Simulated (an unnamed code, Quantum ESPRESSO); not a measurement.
# Tuning the work function of Pt(100), part 6 of 7

Aim: how a monolayer of each of several elements shifts the work function of Pt(100).

Quantum ESPRESSO 7.5; plane-wave DFT, PBE, GBRV ultrasoft pseudopotentials; geometry by the unnamed code with PAW datasets.

So far. Step 10 (Relaxation with the unnamed code, Au overlayer): The relaxation lowers the energy by 41 meV an atom. Held were the atoms numbered 1, 2 and 3; the forces quoted are those on the free ones. Step 11 (Self-consistent run, Au overlayer): More iterations help only where the error still falls; otherwise the mixing, the start or the set-up has to change.

## (12) Geometry from the unnamed code, Pd overlayer

Level of this step: plane-wave DFT, PBE, unnamed-code PAW (unnamed code).

System of this step: Pt(100), 5 layers, one monolayer of Pd on hollow sites. The cell holds 6 atoms: 5 Pt and 1 Pd. Cell: a = 2.772 Å, b = 2.772 Å, c = 26.840 Å, α = 90.0°, β = 90.0°, γ = 90.0°. It derives from Pt. Vacuum lies along c.

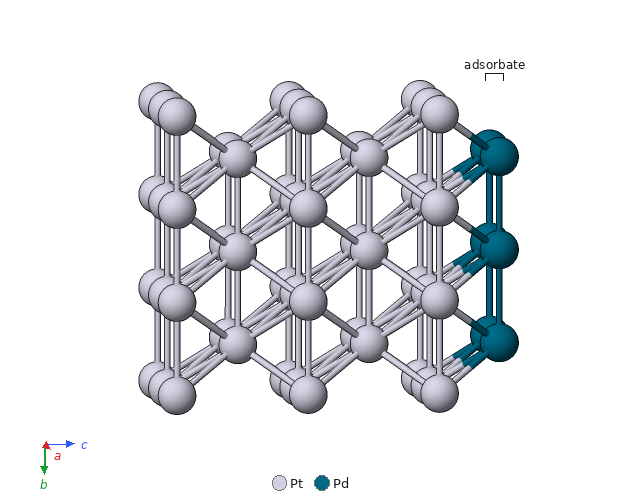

The cell of this step (platinum light grey, palladium blue). 2×3×1 cells are drawn. Some periodic images of atoms are drawn too.

The input, input.yaml:

```yaml
crystal:
  lattice:
    - [2.7718585823, 0.0, 0.0]
    - [0.0, 2.7718585823, 0.0]
    - [0.0, 0.0, 26.84]
  atoms:
    - { symbol: Pt, position: [0.0, 0.0, 0.3092399404] }
    - { symbol: Pt, position: [0.5, 0.5, 0.3822652757] }
    - { symbol: Pt, position: [0.0, 0.0, 0.455290611] }
    - { symbol: Pt, position: [0.5, 0.5, 0.5283159463] }
    - { symbol: Pt, position: [0.0, 0.0, 0.6013412817] }
    - { symbol: Pd, position: [0.5, 0.5, 0.6732102628] }
kpoints:
  mp_grid: { grid: [10, 10, 1] }
hamiltonian:
  xc: pbe
scf:
  occupations: { method: fermi_dirac, width: 0.1 }
  convergence: { dr2_threshold: 1.0e-08 }
efield:
  axis: 3
  dipole_correction: true
  ramp_position: 0.97
  ramp_width: 0.04
relax:
  f_tol: 0.01
  constraints: [{ sites: [0, 1, 2] }]
output:
  write_potential: true
  write_density: true
  volumetric_format: npy
```

Run with:

```
$ dft run input.yaml --threads 4 --pin off --max-ram 8192MiB --backend cpu --events-out ev --progress --plain --runs-dir out
```

Numbers of over 12 decimals in the logs are rounded to 6 here.

Log:

```text
[...]
Crystal: 6 atoms, lattice volume = 206.217 Å³
Basis set: ecut = 420 eV, 4101 PW (Γ), exchange–correlation on 40×40×360 points (8 copies of the dense FFT grid, shifted against one another)
Bands: 65, of which v1, the nominal top of the filled ones, is band 54 counted from 1 (53 counted from 0)
Symmetry: 8 space group operations
[...]
F+E_penalty+E_count = -69586.48756037 eV   max|allowed force component| = 1.436e-3 eV/Å
  atoms:
    - { symbol: Pt, position: [0.0, 0.0, 0.309240] }
    - { symbol: Pt, position: [0.5, 0.5, 0.382265] }
    - { symbol: Pt, position: [0.0, 0.0, 0.455291] }
    - { symbol: Pt, position: [0.5, 0.5, 0.530685] }
    - { symbol: Pt, position: [8.453202916386481e-18, 0.0, 0.605835] }
    - { symbol: Pd, position: [0.5, 0.5, 0.679302] }
[key lines of the parts left out:]
SCF converged after 9 iterations
Free energy (F): -69586.487560 eV
Fermi energy:    6.945595 eV
Dipole field:    D = 0.023338 V/Å  (p = 0.026596 e·Å, saw-weighted, corrected)
Work function:   Φ+ = 5.0300 eV   Φ− = 5.6564 eV
```

Run time: 18 s. Hardware: 4 threads of Arm Neoverse V2, shared host; peak memory 0.66 GiB; 68 s of CPU time.

The steps of the relaxation:

| step | energy less that of the first step (eV) | largest force component (eV/Å) |
| --- | --- | --- |
| 1 | 0.0000 | 0.2869 |
| 2 | -0.0310 | 0.0710 |
| 3 | -0.0323 | 0.0014 |

The atoms that moved most (Å):

| atom | dx | dy | dz | length |
| --- | --- | --- | --- | --- |
| Pd6 | 0.000 | 0.000 | 0.163 | 0.163 |
| Pt5 | 0.000 | 0.000 | 0.121 | 0.121 |
| Pt4 | 0.000 | 0.000 | 0.064 | 0.064 |

Final coordinates:

```xyz
6
Lattice="2.7719 0.0000 0.0000 0.0000 2.7719 0.0000 0.0000 0.0000 26.8400" Properties=species:S:1:pos:R:3
Pt    0.0000    0.0000    8.3000
Pt    1.3859    1.3859   10.2600
Pt    0.0000    0.0000   12.2200
Pt    1.3859    1.3859   14.2436
Pt    0.0000    0.0000   16.2606
Pd    1.3859    1.3859   18.2325
```

The relaxation lowers the energy by 5 meV an atom. Held were the atoms numbered 1, 2 and 3; the forces quoted are those on the free ones.

Read from the output:

| Quantity | Value |
| --- | --- |
| free energy | -69586.4876 eV |
| energy at zero smearing | -69586.3187 eV |
| smearing term TS | 0.3377 eV |
| Fermi energy | 6.946 eV |
| work function of the upper face | 5.030 eV |
| work function of the lower face | 5.656 eV |
| dipole along the normal | 0.02660 e·Å |

## (13) Self-consistent run, Pd overlayer

Level of this step: plane-wave DFT, PBE, GBRV ultrasoft pseudopotentials (Quantum ESPRESSO 7.5).

The input, Pd.esm.in:

```
&control
  prefix = 'Pd.esm'
  outdir = './out'
  pseudo_dir = './pseudo'
  calculation = 'scf'
  tprnfor = .true.
/
&system
  ibrav = 0
  nat = 6
  ntyp = 2
  ecutwfc = 40
  ecutrho = 200
  occupations = 'smearing'
  smearing = 'mv'
  degauss = 0.02
  assume_isolated = 'esm'
  esm_bc = 'bc1'
/
&electrons
  conv_thr = 1e-07
  mixing_beta = 0.4
  electron_maxstep = 120
  mixing_mode = 'local-TF'
/
ATOMIC_SPECIES
  Pt  195.0840  pt_pbe_v1.4.uspp.F.UPF
  Pd  106.4200  pd_pbe_v1.4.uspp.F.UPF
CELL_PARAMETERS angstrom
  2.77185858230000 0.00000000000000 0.00000000000000
  0.00000000000000 2.77185858230000 0.00000000000000
  0.00000000000000 0.00000000000000 26.84000000000000
ATOMIC_POSITIONS crystal
  Pt  0.000000000000 0.000000000000 -0.185030945956
  Pt  0.500000000000 0.500000000000 -0.112005610656
  Pt  0.000000000000 0.000000000000 -0.038980275356
  Pt  0.500000000000 0.500000000000 0.036414321445
  Pt  0.000000000000 0.000000000000 0.111563655591
  Pd  0.500000000000 0.500000000000 0.185030945956
K_POINTS automatic
  10 10 1 0 0 0
```

Run with:

```
$ OMP_NUM_THREADS=1 mpirun -n 4 pw.x -nk 4 -in Pd.esm.in > Pd.esm.out
```

Log:

```text
[banner, memory and clock lines left out]
Program PWSCF v.7.5 starts

          URL

     Message from routine setup:
     using ibrav=0 with symmetry is DISCOURAGED, use correct ibrav instead

     G-vector sticks info

     bravais-lattice index     =            0
     lattice parameter (alat)  =       5.2381  a.u.
     unit-cell volume          =    1391.6219 (a.u.)^3
     number of atoms/cell      =            6
     number of atomic types    =            2
     number of electrons       =        96.00
     number of Kohn-Sham states=           58
     kinetic-energy cutoff     =      40.0000  Ry
     charge density cutoff     =     200.0000  Ry
     scf convergence threshold =      1.0E-07
     mixing beta               =       0.4000
     number of iterations used =            8  local-TF  mixing
     Exchange-correlation=  SLA  PW   PBX  PBC
                           (   1   4   3   4   0   0   0)

     Effective Screening Medium Method
     Boundary Conditions: Vacuum-Slab-Vacuum
     total charge in unit cell        =   0.0000
     grid points for fit at edges     =        4

     celldm(1)=   5.238054  celldm(2)=   0.000000  celldm(3)=   0.000000
     celldm(4)=   0.000000  celldm(5)=   0.000000  celldm(6)=   0.000000

     crystal axes: (cart. coord. in units of alat)
               a(1) = (   1.000000   0.000000   0.000000 )
               a(2) = (   0.000000   1.000000   0.000000 )
               a(3) = (   0.000000   0.000000   9.683034 )

     reciprocal axes: (cart. coord. in units 2 pi/alat)
               b(1) = (  1.000000  0.000000  0.000000 )
               b(2) = (  0.000000  1.000000  0.000000 )
               b(3) = (  0.000000  0.000000  0.103273 )

     PseudoPot. # 1 for Pt read from file:
     ./pseudo/pt_pbe_v1.4.uspp.F.UPF
     Pseudo is Ultrasoft + core correction, Zval = 16.0
     Generated by new atomic code, or converted to UPF format
     Using radial grid of  985 points,  6 beta functions with:
                l(1) =   0
                l(2) =   0
                l(3) =   1
                l(4) =   1
                l(5) =   2
                l(6) =   2
     Q(r) pseudized with  8 coefficients,  rinner =    1.300   1.300   1.300
                                                       1.300   1.300

     PseudoPot. # 2 for Pd read from file:
     ./pseudo/pd_pbe_v1.4.uspp.F.UPF
     Pseudo is Ultrasoft + core correction, Zval = 16.0
     Generated by new atomic code, or converted to UPF format
     Using radial grid of  887 points,  6 beta functions with:
                l(1) =   0
                l(2) =   0
                l(3) =   1
                l(4) =   1
                l(5) =   2
                l(6) =   2
     Q(r) pseudized with  8 coefficients,  rinner =    1.130   1.130   1.130
                                                       1.130   1.130

     atomic species   valence    mass     pseudopotential
     Pt               16.00   195.08400     Pt( 1.00)
     Pd               16.00   106.42000     Pd( 1.00)

      8 Sym. Ops. (no inversion) found

   Cartesian axes

     site n.     atom                  positions (alat units)
         1        Pt     tau(   1) = (   0.0000000   0.0000000  -1.7916609  )
         2        Pt     tau(   2) = (   0.5000000   0.5000000  -1.0845541  )
         3        Pt     tau(   3) = (   0.0000000   0.0000000  -0.3774473  )
         4        Pt     tau(   4) = (   0.5000000   0.5000000   0.3526011  )
         5        Pt     tau(   5) = (   0.0000000   0.0000000   1.0802746  )
         6        Pd     tau(   6) = (   0.5000000   0.5000000   1.7916609  )

     number of k points=    21  Marzari-Vanderbilt smearing, width (Ry)=  0.0200
                       cart. coord. in units 2pi/alat
        k(    1) = (   0.0000000   0.0000000   0.0000000), wk =   0.0200000
        k(    2) = (   0.0000000   0.1000000   0.0000000), wk =   0.0800000
        k(    3) = (   0.0000000   0.2000000   0.0000000), wk =   0.0800000
        k(    4) = (   0.0000000   0.3000000   0.0000000), wk =   0.0800000
        k(    5) = (   0.0000000   0.4000000   0.0000000), wk =   0.0800000
        k(    6) = (   0.0000000  -0.5000000   0.0000000), wk =   0.0400000
        k(    7) = (   0.1000000   0.1000000   0.0000000), wk =   0.0800000
        k(    8) = (   0.1000000   0.2000000   0.0000000), wk =   0.1600000
        k(    9) = (   0.1000000   0.3000000   0.0000000), wk =   0.1600000
        k(   10) = (   0.1000000   0.4000000   0.0000000), wk =   0.1600000
        k(   11) = (   0.1000000  -0.5000000   0.0000000), wk =   0.0800000
        k(   12) = (   0.2000000   0.2000000   0.0000000), wk =   0.0800000
        k(   13) = (   0.2000000   0.3000000   0.0000000), wk =   0.1600000
        k(   14) = (   0.2000000   0.4000000   0.0000000), wk =   0.1600000
        k(   15) = (   0.2000000  -0.5000000   0.0000000), wk =   0.0800000
        k(   16) = (   0.3000000   0.3000000   0.0000000), wk =   0.0800000
        k(   17) = (   0.3000000   0.4000000   0.0000000), wk =   0.1600000
        k(   18) = (   0.3000000  -0.5000000   0.0000000), wk =   0.0800000
        k(   19) = (   0.4000000   0.4000000   0.0000000), wk =   0.0800000
        k(   20) = (   0.4000000  -0.5000000   0.0000000), wk =   0.0800000
        k(   21) = (  -0.5000000  -0.5000000   0.0000000), wk =   0.0200000

     Dense  grid:    66601 G-vectors     FFT dimensions: (  24,  24, 240)

     Smooth grid:    47617 G-vectors     FFT dimensions: (  24,  24, 216)

     Initial potential from superposition of free atoms

     starting charge      92.9999, renormalised to      96.0000

     negative rho (up, down):  1.040E+00 0.000E+00
     Starting wfcs are   72 randomized atomic wfcs

     Self-consistent Calculation

     iteration #  1     ecut=    40.00 Ry     beta= 0.40
     Davidson diagonalization with overlap
     c_bands:  1 eigenvalues not converged
     ethr =  1.00E-02,  avg # of iterations =  7.1

     negative rho (up, down):  9.985E-01 0.000E+00

     total energy              =   -1252.34432275 Ry
     estimated scf accuracy    <       9.38032288 Ry

     iteration #  2     ecut=    40.00 Ry     beta= 0.40
     Davidson diagonalization with overlap
     ethr =  9.77E-03,  avg # of iterations =  1.0

     negative rho (up, down):  9.708E-01 0.000E+00

     total energy              =   -1251.51638708 Ry
     estimated scf accuracy    <       3.25804142 Ry

     iteration #  3     ecut=    40.00 Ry     beta= 0.40
     Davidson diagonalization with overlap
     ethr =  3.39E-03,  avg # of iterations =  1.6

[...]
-6.5553  -6.3854  -6.2142  -6.1810  -5.7432  -5.6950  -5.4057  -5.3489
    -3.6996  -3.6142  -3.3838  -3.3375  -3.3180  -2.9848  -0.8514  -0.0785
     1.1566   1.1900

          k = 0.2000 0.2000 0.0000 (  5909 PWs)   bands (ev):

   -58.2936 -58.2197 -58.1864 -58.1453 -58.0934 -58.0934 -58.0522 -58.0245
   -57.9978 -57.9084 -57.8954 -57.8734 -57.4993 -57.4982 -57.3222 -54.8646
   -54.8626 -54.7193 -13.1504 -12.2659 -11.1928 -10.8414 -10.4652 -10.3357
   -10.1617 -10.0421  -9.9309  -9.8542  -9.4198  -9.2874  -9.2018  -8.6781
    -8.4276  -8.2802  -8.1062  -8.0105  -7.8077  -7.7617  -7.6322  -7.5202
    -7.4207  -7.2248  -7.0086  -6.7238  -6.6077  -6.5755  -6.3662  -5.9416
    -5.7074  -5.1788  -5.1299  -4.1333  -2.8319  -1.2179   0.3339   0.9876
     1.3559   2.4098

          k = 0.2000 0.3000 0.0000 (  5940 PWs)   bands (ev):

   -58.2918 -58.2723 -58.1948 -58.1765 -58.1385 -58.1012 -58.0617 -58.0505
   -58.0099 -57.9531 -57.9022 -57.8809 -57.5714 -57.4935 -57.3174 -54.9249
   -54.8583 -54.7138 -12.3127 -11.6813 -11.0769 -10.5782 -10.5657 -10.2699
   -10.0830  -9.9582  -9.7107  -9.6225  -9.4147  -9.2225  -9.0913  -8.8627
    -8.6669  -8.3269  -8.0110  -7.9190  -7.7924  -7.5458  -7.4402  -7.4071
    -7.1979  -6.9027  -6.8718  -6.7100  -6.5358  -6.2461  -6.1096  -5.7214
    -5.5456  -5.2519  -4.5482  -3.3555  -1.9554  -0.3557   1.4069   1.5115
     2.0793   2.4499

          k = 0.2000 0.4000 0.0000 (  5943 PWs)   bands (ev):

   -58.3283 -58.3194 -58.2294 -58.1810 -58.1389 -58.1100 -58.0751 -58.0686
   -58.0152 -57.9777 -57.9040 -57.8860 -57.6289 -57.4893 -57.3138 -54.9741
   -54.8540 -54.7094 -11.6940 -11.5363 -11.2374 -10.9743 -10.6057 -10.3976
   -10.1278  -9.8698  -9.7289  -9.4948  -9.2811  -9.0591  -8.9822  -8.7504
    -8.6431  -8.3474  -8.0287  -7.9546  -7.7993  -7.5047  -7.4133  -7.1871
    -6.9240  -6.3915  -6.2998  -6.1858  -5.6625  -5.5898  -5.5453  -5.4326
    -5.0121  -4.6216  -3.5757  -2.3383  -0.8753  -0.7983   0.1221   0.6996
     1.5001   2.2368

          k = 0.2000-0.5000 0.0000 (  5934 PWs)   bands (ev):

   -58.3490 -58.3370 -58.2497 -58.1770 -58.1349 -58.1117 -58.0800 -58.0784
   -58.0161 -57.9829 -57.9055 -57.8876 -57.6504 -57.4877 -57.3124 -54.9929
   -54.8523 -54.7077 -11.5786 -11.5499 -11.1830 -11.1338 -10.7254 -10.4776
   -10.0045  -9.9635  -9.7331  -9.4951  -9.3207  -9.0612  -8.8629  -8.8217
    -8.4593  -8.3758  -8.0617  -7.9128  -7.7899  -7.5023  -7.2816  -7.2369
    -6.4961  -6.4774  -6.0798  -6.0606  -5.4799  -5.3851  -5.3174  -5.2713
    -3.1169  -3.0273  -2.5822  -2.4952  -1.9974  -1.8784  -0.3587   0.3485
     1.2371   1.2686

          k = 0.3000 0.3000 0.0000 (  5938 PWs)   bands (ev):

   -58.2843 -58.2643 -58.2414 -58.1898 -58.1633 -58.1338 -58.0895 -58.0728
   -58.0311 -57.9607 -57.9553 -57.8909 -57.5665 -57.5661 -57.3130 -54.9202
   -54.9182 -54.7085 -11.8146 -11.0536 -10.9244 -10.8191 -10.7390 -10.5458
   -10.2348 -10.1135  -9.9726  -9.5525  -9.4519  -9.1828  -9.1218  -8.7774
    -8.7197  -8.3419  -7.3944  -7.3231  -7.2853  -7.1602  -6.9734  -6.9679
    -6.8429  -6.7703  -6.6660  -6.6554  -6.3891  -6.3307  -5.9107  -5.7035
    -5.1699  -4.9722  -3.6923  -2.4790  -1.1998   0.2327   2.1948   2.3027
     2.7431   3.1006

          k = 0.3000 0.4000 0.0000 (  5933 PWs)   bands (ev):

   -58.3162 -58.3072 -58.2380 -58.2077 -58.1704 -58.1367 -58.1152 -58.0858
   -58.0469 -57.9911 -57.9616 -57.8965 -57.6241 -57.5624 -57.3096 -54.9682
   -54.9146 -54.7042 -11.6144 -11.2708 -11.1972 -11.1305 -10.7885 -10.7113
   -10.4841 -10.4238  -9.9909  -9.6893  -9.4814  -9.2191  -8.7374  -8.7223
    -8.2171  -8.0334  -7.3066  -7.2748  -7.0162  -6.8963  -6.7651  -6.6578
    -6.5810  -6.2696  -6.1639  -5.8291  -5.6677  -5.6176  -5.4289  -5.2490
    -4.9379  -3.8451  -2.4895  -1.2862  -0.2395  -0.0429   0.9724   1.3897
     2.1779   3.1205

          k = 0.3000-0.5000 0.0000 (  5950 PWs)   bands (ev):

   -58.3367 -58.3243 -58.2486 -58.2077 -58.1569 -58.1372 -58.1291 -58.0933
   -58.0536 -57.9977 -57.9636 -57.8989 -57.6459 -57.5609 -57.3083 -54.9868
   -54.9129 -54.7026 -11.5105 -11.4798 -11.2963 -11.2957 -10.8836 -10.6786
   -10.6688 -10.5327 -10.0200  -9.7868  -9.4849  -9.2054  -8.6140  -8.5597
    -7.9795  -7.8490  -7.3623  -7.3408  -6.9460  -6.9031  -6.7758  -6.6356
    -6.2723  -6.2638  -5.7470  -5.6938  -5.3540  -5.3371  -5.2670  -5.1101
    -2.7610  -2.6856  -1.7013  -1.6887  -0.5522  -0.4018   0.5107   0.8718
     1.7271   1.8620

          k = 0.4000 0.4000 0.0000 (  5952 PWs)   bands (ev):

   -58.3270 -58.3266 -58.2447 -58.2200 -58.1945 -58.1442 -58.1417 -58.1027
   -58.0525 -58.0130 -57.9995 -57.8986 -57.6206 -57.6205 -57.3063 -54.9637
   -54.9630 -54.7001 -11.8115 -11.6703 -11.3978 -11.3795 -11.0565 -10.8874
   -10.7103 -10.6440 -10.2173  -9.7737  -9.6033  -9.4545  -8.7170  -8.4967
    -7.6050  -7.3854  -6.8767  -6.7481  -6.3251  -6.2267  -6.0759  -5.9997
    -5.9823  -5.7925  -5.6492  -5.5222  -5.4696  -5.3537  -5.2488  -4.9865
    -4.4460  -2.7633  -1.2436  -0.5715  -0.1180   0.9006   0.9053   1.8581
     2.7386   4.1625

          k = 0.4000-0.5000 0.0000 (  5972 PWs)   bands (ev):

   -58.3427 -58.3379 -58.2454 -58.2309 -58.1833 -58.1548 -58.1482 -58.1096
   -58.0551 -58.0160 -58.0148 -57.8994 -57.6426 -57.6193 -57.3050 -54.9819
   -54.9615 -54.6985 -11.8822 -11.8452 -11.5074 -11.4854 -11.1819 -11.0453
   -10.7863 -10.7194 -10.3408  -9.7703  -9.6285  -9.5332  -8.5262  -8.4657
    -7.2575  -7.2453  -6.8212  -6.7861  -6.1817  -6.1208  -5.8360  -5.7926
    -5.7701  -5.7250  -5.3727  -5.3007  -5.1457  -5.0793  -5.0792  -4.7643
    -2.5104  -2.4729  -0.9797  -0.9317   0.4189   0.7717   1.7809   1.8793
     2.5466   2.7878

          k =-0.5000-0.5000 0.0000 (  5992 PWs)   bands (ev):

   -58.3509 -58.3509 -58.2416 -58.2416 -58.1786 -58.1615 -58.1615 -58.1171
   -58.0416 -58.0329 -58.0329 -57.8995 -57.6414 -57.6414 -57.3038 -54.9801
   -54.9801 -54.6969 -12.0280 -11.9846 -11.5827 -11.5827 -11.3720 -11.2068
   -10.8033 -10.8033 -10.5071  -9.6762  -9.6719  -9.6719  -8.4025  -8.4025
    -6.9484  -6.9484  -6.8707  -6.8331  -6.0527  -5.9754  -5.5744  -5.5744
    -5.5682  -5.4831  -4.8888  -4.8876  -4.8462  -4.7799  -4.6568  -4.2900
    -2.4567  -2.4567  -0.4961  -0.4959   1.6266   1.6269   2.0990   2.1126
     2.8046   2.9277

     the Fermi energy is    -5.3700 ev

!    total energy              =   -1252.05675521 Ry
     estimated scf accuracy    <          1.0E-08 Ry
     smearing contrib. (-TS)   =      -0.00011912 Ry
     internal energy E=F+TS    =   -1252.05663609 Ry

     The total energy is F=E-TS. E is the sum of the following terms:
     one-electron contribution =   31351.78792318 Ry
     hartree contribution      =  -15684.68922566 Ry
     xc contribution           =    -315.74194095 Ry
     ewald contribution        =  -16603.41339266 Ry

     convergence has been achieved in  27 iterations

     negative rho (up, down):  9.744E-01 0.000E+00

     Forces acting on atoms (cartesian axes, Ry/au):

     atom    1 type  1   force =     0.00000000    0.00000000   -0.00383264
     atom    2 type  1   force =     0.00000000    0.00000000   -0.00993230
     atom    3 type  1   force =     0.00000000    0.00000000    0.01561171
     atom    4 type  1   force =     0.00000000    0.00000000    0.00021043
     atom    5 type  1   force =     0.00000000    0.00000000   -0.00208548
     atom    6 type  2   force =     0.00000000    0.00000000   -0.00013839

     Total force =     0.019013     Total SCF correction =     0.001043

     XML data file, charge density, pseudopotentials, collected wavefunctions

Note: The following floating-point exceptions are signalling: IEEE_DIVIDE_BY_ZERO IEEE_UNDERFLOW_FLAG
Note: The following floating-point exceptions are signalling: IEEE_DIVIDE_BY_ZERO IEEE_UNDERFLOW_FLAG
Note: The following floating-point exceptions are signalling: IEEE_DIVIDE_BY_ZERO IEEE_UNDERFLOW_FLAG
Note: The following floating-point exceptions are signalling: IEEE_DIVIDE_BY_ZERO IEEE_UNDERFLOW_FLAG
```

Read from the output:

* free energy: -17035.1000 eV
* Fermi energy: -5.37 eV
* vacuum line at the lower end of the cell, over the Fermi level: 5.679 eV
* vacuum line at the upper end of the cell, over the Fermi level: 5.061 eV

The potential energy, planar mean oscillates, so the rows of the table below give means over windows of 2.02 Å about each position, cut where the curve ends. Its maxima inside the range that stand out by 2 % of the span (Å: eV): -4.0: -2.37, -2.0: -2.63, 0.0: -1.93, 2.0: -1.91, 4.0: -1.57. Its minima: -4.9: -20.9, -3.0: -21.4, -1.0: -21.3, 1.0: -21.3, 3.0: -21.1, 4.9: -9.47.

Electrostatic potential energy of an electron; zero at the Fermi level. Potential energy, planar mean against z; means over each step:

| z (Å) | potential energy, planar mean (eV) |
| --- | --- |
| -12.41 | 5.68 |
| -10.39 | 5.68 |
| -8.37 | 5.66 |
| -6.35 | 1.46 |
| -4.33 | -12.2 |
| -2.31 | -12.6 |
| -0.29 | -11.8 |
| 1.73 | -11.8 |
| 3.75 | -10.1 |
| 5.77 | -1.83 |
| 7.79 | 4.99 |
| 9.81 | 5.06 |
| 11.83 | 5.06 |

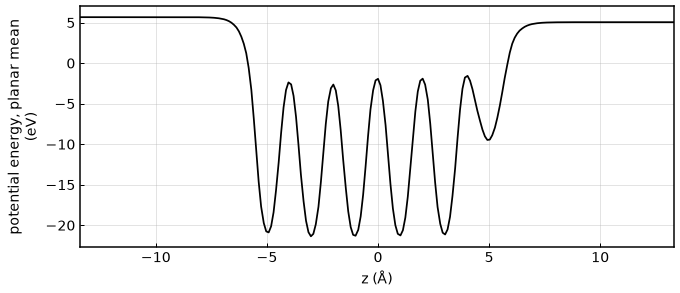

Potential energy, planar mean, plotted against z.

The covered face stands at 5.06 eV against 5.71 eV when clean.

Inside the slab this potential holds the local part of the pseudopotentials, which can be repulsive at the nuclei; only its value in the vacuum has a meaning of its own.

(Continued in part 7 of 7.)

[Logs are printed without paths, hosts, clocks, repeated set-up lines and the standing remarks that a program may print on its own settings, such as how far it seeks lower states.]

[Hosts, paths, dates, database ids (printed as entryN), source tags and the programs' standing remarks are cut or masked in the printed files.]

[Maps of the electrostatic potential energy from the unnamed code leave out the sawtooth potential of an applied field or a dipole correction, so their vacuum need not be flat; planar profiles and work functions include it.]
